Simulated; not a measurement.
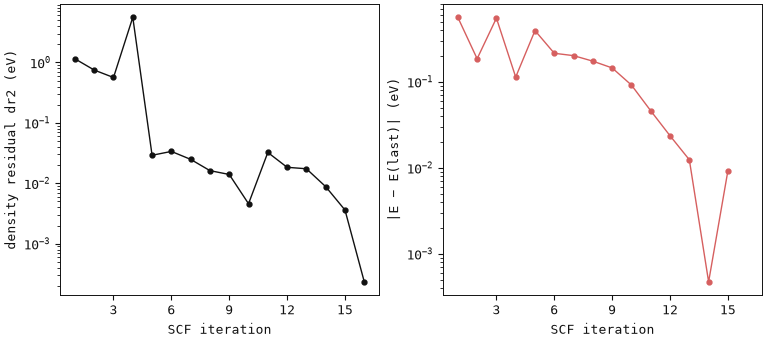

The plot shows the SCF iterations of a calculation: density residual dr2, distance of the Harris–Foulkes energy from its last value. dr2 is the charge part; the magnetisation has a residual of its own.

Sm (3 atoms in the cell), run with an electronic-structure code.

```
crystal:
  lattice:
    - [1.810180089647, 1.045107962056, 8.749800433298]
    - [-1.810180089647, 1.045107962056, 8.749800433298]
    - [0.0, -2.090215924062, 8.749800433304]
  atoms:
    - { symbol: Sm, position: [0.0, 0.0, 0.0], spin: 5.0 }
    - { symbol: Sm, position: [0.22222, 0.22222, 0.22222], spin: 5.0 }
    - { symbol: Sm, position: [0.77778, 0.77778, 0.77778], spin: 5.0 }
basis:
  ecutwfc: 420
  ecutrho_ratio: 4
kpoints:
  mp_grid: { grid: [10, 10, 10] }
hamiltonian:
  xc: lda
  hubbard: { sites: [{ species: Sm, l: f, u_eff: 6.0 }] }
scf:
  occupations: { method: gaussian, width: 0.05 }
  mixing: { algorithm: broyden, beta: 0.9, preconditioner: none }
output:
  forces: true
  stress: true
magnetization:
  spin_polarized: true
```

Launched with:
```bash
dft run input.yaml --threads 4 --pin off --max-ram 9216MiB --backend cpu --events-out ev --progress --plain --runs-dir out
```

Q: Was self-consistency reached?

A: It did not finish: the time limit cut it off after 16 iterations. The residual is still falling at the last step (down to 2.3 × 10⁻⁴).

Q: Read the residual at the first and at the last step drawn.

A: It starts near 1 and ends near 2 × 10⁻⁴ eV.

The run behind this (3 atoms in its input) was stopped at its time limit after 5.1 min of wall time on 4 threads of Arm Neoverse V1, with a peak memory of 1.2 GiB. The host was shared, and the program was a development build.
